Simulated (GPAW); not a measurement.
**Property calculation, with input and output: Te₂ (charge −1)**

The run: property calculation of Te₂, charge −1, multiplicity 2. Method and program: r2SCAN/plane waves, UKS, scalar-relativistic datasets (GPAW 26.7.0).

The atoms were displaced at random from an optimised geometry.

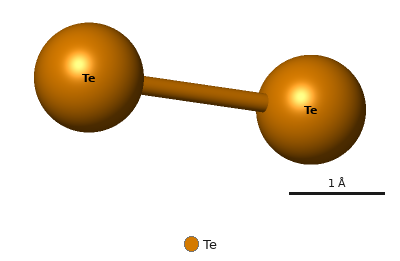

*The input geometry (ball-and-stick view, seen at a tilt).*

## The input (calc.py)
```python
from ase import Atoms
from gpaw import GPAW, PW

# Atomic positions
mol = Atoms("TeTe",
    positions=[[  0.979366,   0.353919,   0.851104],
               [ -0.942548,  -0.452667,  -0.832524]])
mol.set_cell([13.0, 13.0, 13.0])
mol.center()
mol.set_initial_magnetic_moments([0.5, 0.5])

# GPAW settings
calc = GPAW(mode=PW(520),
            xc="MGGA_X_R2SCAN+MGGA_C_R2SCAN",
            charge=-1,
            occupations={"name": "fermi-dirac", "width": 0.0, "fixmagmom": True},
            eigensolver="davidson",
            mixer={"name": "pulay", "beta": 0.1, "nmaxold": 5, "weight": 1.0},
            maxiter=60,
            symmetry="off",
            txt="-")
mol.calc = calc

energy = mol.get_potential_energy()
print(f"Energy                  {energy:.5f} eV")
forces = mol.get_forces()
print("Forces (eV/Ang)")
for symbol, f in zip(mol.symbols, forces):
    print(f'{symbol:2} {f[0]:9.4f} {f[1]:9.4f} {f[2]:9.4f}')
print("Moments:", mol.get_magnetic_moments().round(3))
```

Machine: 1 thread of Intel Xeon (Granite Rapids), 64 GiB of memory available, shared host.

Command:
```bash
python3 -u calc.py | tee calc.out
```

## Log
```
__  _  _
 | _ |_)|_||  |
 |__||  | ||/\| - 26.7.0

units:  Angstrom and eV
cores:  1
OpenMP: False

Versions:
  Python: 3.12.14
  ASE:    3.29.0
  Numpy:  2.5.5
  Scipy:  1.18.1
  Libxc:  7.0.0

        _gpaw.cpython-312-x86_64-linux-gnu.so

Input parameters:
  mode=PW(ecut=520.0),
  charge=-1,
  eigensolver=Davidson(niter=2),
  maxiter=60,
  mixer=Pulay(name='pulay', nmaxold=5, beta=0.1, weight=1.0, sigma=0.015, g_ss=None),
  occupations=Occupations(name='fermi-dirac', width=0.0, fixmagmom=True),
  symmetry=Symmetry(point_group=False, time_reversal=False),
  xc=XC(name='MGGA_X_R2SCAN+MGGA_C_R2SCAN')

Diagonalizing LCAO Hamiltonian
Converting LCAO to pw mode
         .-------------------------------.
        /|                               |
       / |                               |
      /  |                               |
     /   |                               |
    /    |                               |
   /     |                               |
  /      |                               |
 *       |                               |
 |       |                               |
 |       |                               |
 |       |              Te               |
 |       |                               |
 |       |        Te                     |
 |       |                               |
 |       |                               |
 |       .-------------------------------.
 |      /                               /
 |     /                               /
 |    /                               /
 |   /                               /
 |  /                               /
 | /                               /
 |/                               /
 *-------------------------------*

Atoms  # Å, Bohr magnetons
|   | symbol |        x |        y |        z |    initial magnetic moments |
|---|--------|----------|----------|----------|-----------------------------|
| 0 |     Te | 7.460957 | 6.903293 | 7.341814 | ( 0.0000,  0.0000,  0.5000) |
| 1 |     Te | 5.539043 | 6.096707 | 5.658186 | ( 0.0000,  0.0000,  0.5000) |

Unit cell  # Å
| periodic |         x |         y |         z |   lengths |    angles |
|----------|-----------|-----------|-----------|-----------|-----------|
|       no | 13.000000 |  0.000000 |  0.000000 | 13.000000 | 90.000000 |
|       no |  0.000000 | 13.000000 |  0.000000 | 13.000000 | 90.000000 |
|       no |  0.000000 |  0.000000 | 13.000000 | 13.000000 | 90.000000 |

Number of symmetries: 1
Symmetry operations  # r_c * U_cc + t_c -> r_c
|   | kind |            matrix            |
|---|------|------------------------------|
| 0 |  E   |  1, 0, 0,  0, 1, 0,  0, 0, 1 |

BZ-sampling:
  Number of BZ points: 1
  Number of IBZ points: 1

  Monkhorst-Pack size: [1, 1, 1]
  Monkhorst-Pack shift: [0, 0, 0]

K-points  # in reciprocal-cell coordinates
|   |                                coordinates |     weight |
|---|--------------------------------------------|------------|
| 0 | (  0.00000000,   0.00000000,   0.00000000) | 1.00000000 |

Plane wave coefficients: 29543
Cutoff: 520.0 eV

Spin-components: 2 (collinear spins)
Bands:           8
Projectors:      10
Spin-degeneracy: 1
Datatype:        float64

  Storage: CPU
  Wave functions: 7_563_008 bytes (7_563_008 per core)
  Projectors: 7_563_008 bytes (7_563_008 per core)

Parallelization:
  kpt:    1
  domain: 1
  band:   1

Density:
  Valence electrons: 12.0
  Components: 2
  Grid points: [70 70 70]
  Charge: -1.0  # |e|

Potential:
  Grid points: [70 70 70]

species:
  Te:
    name:    Tellurium
    Z:       52.0
    valence: 6
    core:    46
    charge:  0.0  # [|e|]
    file:    Te.PBE.gz
    compensation charges:
      type: gauss
      rc: 0.36  # [Å]
      lmax: 2
    cutoffs:
      filter: 2.09  # [Å]
      core: 3.17  # [Å]
    projectors
    | kind |    occ | energy [eV] | rcut [Å] |
    |------|--------|-------------|----------|
    |   5s |  2.000 |     -15.089 |    1.180 |
    |   5p |  4.000 |      -5.955 |    1.196 |
    |    s |        |      12.123 |    1.180 |
    |    p |        |      21.256 |    1.196 |
    |    d |        |       0.000 |    1.238 |

    Using partial waves for Te as LCAO basis

Reference energy: -369581.366868  # eV

eigensolver:
  Davidson
  Converge bands: occupied
  niter=2

density mixing:
  Pulay-Mixer
  Linear mixing parameters: 0.1
  Old densities: 5
  No metric

occupation numbers:
  Fixed magnetic moment: 1.000
  # Zero width

poisson solver:
  ecut: 4160.0  # eV
  # using Gaussian-shaped compensation charge: e^(-alpha r^2)
  alpha: 0.07630644925206446   # bohr^-2
xc functional:
  name: MGGA_X_R2SCAN+MGGA_C_R2SCAN with 2 nearest neighbor stencil

Initialization done in: 4.113 s

convergence criteria:
- Maximum [total energy] change in last 3 cyles: 0.0005 eV / valence electron
- Maximum integral of absolute [dens]ity change: 0.0001 electrons / valence electron
- Maximum integral of absolute [eigenst]ate change: 4e-08 eV^2 / valence electron
maximum number of iterations: 60

SCF iterations
|iter     |     time |      energy | eigst |  dens |  magmom |
|---------|----------|-------------|-------|-------|---------|
|iter:   1| 00:00:05 |  -39.893684 | -0.27 |       |  +0.9978|
|iter:   2| 00:00:09 |  -37.453833 | -1.23 | -0.62 |  +0.9980|
|iter:   3| 00:00:12 |  -37.140167 | -1.25 | -0.69 |  +0.9990|
|iter:   4| 00:00:16 |  -37.187884 | -1.94 | -1.08 |  +0.9993|
|iter:   5| 00:00:19 |  -37.235584 | -2.09 | -1.20 |  +0.9999|
|iter:   6| 00:00:23 |  -37.243899 | -2.55 | -1.58 |  +0.9999|
|iter:   7| 00:00:26 |  -37.241462 | -2.94 | -1.54 |  +1.0000|
|iter:   8| 00:00:30 |  -37.242323c| -3.10 | -1.98 |  +1.0001|
|iter:   9| 00:00:34 |  -37.241903c| -3.68 | -2.14 |  +1.0000|
|iter:  10| 00:00:37 |  -37.241746c| -4.33 | -2.45 |  +1.0000|
|iter:  11| 00:00:41 |  -37.241768c| -4.91 | -2.94 |  +1.0000|
|iter:  12| 00:00:44 |  -37.241785c| -5.33 | -3.00 |  +1.0000|
|iter:  13| 00:00:48 |  -37.241791c| -5.69 | -3.06 |  +1.0000|
|iter:  14| 00:00:51 |  -37.241791c| -6.11 | -3.12 |  +1.0000|
|iter:  15| 00:00:55 |  -37.241797c| -6.24 | -3.18 |  +1.0000|
|iter:  16| 00:00:59 |  -37.241806c| -6.08 | -3.30 |  +1.0000|
|iter:  17| 00:01:02 |  -37.241806c| -6.71 | -3.43 |  +1.0000|
|iter:  18| 00:01:06 |  -37.241807c| -6.01 | -3.47 |  +1.0000|
|iter:  19| 00:01:09 |  -37.241808c| -6.98 | -3.86 |  +1.0000|
|iter:  20| 00:01:13 |  -37.241808c| -7.46c| -3.97 |  +1.0000|
|iter:  21| 00:01:16 |  -37.241808c| -7.53c| -4.08c|  +1.0000|

Converged in 21 steps
SCF loop duration: 71.972 s (3.427 s/step)
Energy contributions relative to reference atoms: (reference = -369581.366868)

Energy contributions:
  Kinetic:          -2.460305
  Coulomb:           4.863740
  Zero:             -0.130237
  External:          0.000000
  Xc:              -39.515005
  Entropy:           0.000000
  Spinorbit:         0.000000
  ----------------------------
  Free energy:     -37.241808
  Extrapolated:    -37.241808

dipole moment: (-6.500368, -6.500368, -6.500368)  # |e|*Ang

Total magnetic moment: (0.000000, 0.000000, 1.000000)

Local magnetic moments
|        x |        y |        z |
|----------|----------|----------|
| 0.000000 | 0.000000 | 0.199867 |  # Te   0
| 0.000000 | 0.000000 | 0.199867 |  # Te   1

Fermi levels: 1.818, 0.869
Eigenvalues  # (at kpt = [0.000, 0.000, 0.000])
| band index |      eig [eV] | occ [0-1] |      eig [eV] | occ [0-1] |
|------------|---------------|-----------|---------------|-----------|
|          0 |       -11.224 |     1.000 |       -10.916 |     1.000 |
|          1 |        -8.754 |     1.000 |        -8.269 |     1.000 |
|          2 |        -2.480 |     1.000 |        -2.379 |     1.000 |
|          3 |        -1.766 |     1.000 |        -1.119 |     1.000 |
|          4 |        -1.212 |     1.000 |        -1.009 |     1.000 |
|          5 |        -0.106 |     1.000 |         0.702 |     1.000 |
|          6 |         0.545 |     1.000 |         1.036 |     0.000 |
|          7 |         2.599 |     0.000 |         2.761 |     0.000 |

Gap: 1.563 eV
Transition (v -> c):
  (s=1, k=0, n=6, [0.00, 0.00, 0.00]) -> (s=0, k=0, n=7, [0.00, 0.00, 0.00])
No difference between direct/indirect transitions
vacuum-level: 2.100  # V
Energy                  -37.24181 eV

Forces  # eV/Ang
|        x |        y |        z |
|----------|----------|----------|
| -0.13885 | -0.05635 | -0.12102 |  # Te   0
|  0.13885 |  0.05635 |  0.12102 |  # Te   1

Force computation time: 0.287  # s
Forces (eV/Ang)
Te   -0.1389   -0.0564   -0.1210
Te    0.1389    0.0564    0.1210
Moments: [0.2 0.2]
```

## Key numbers

- outcome: converged
- energy relative to the program's reference atoms: −37.2418 eV
- largest force: 0.193 eV/Å
- wall time: 77 s
- peak memory: 1.1 GiB
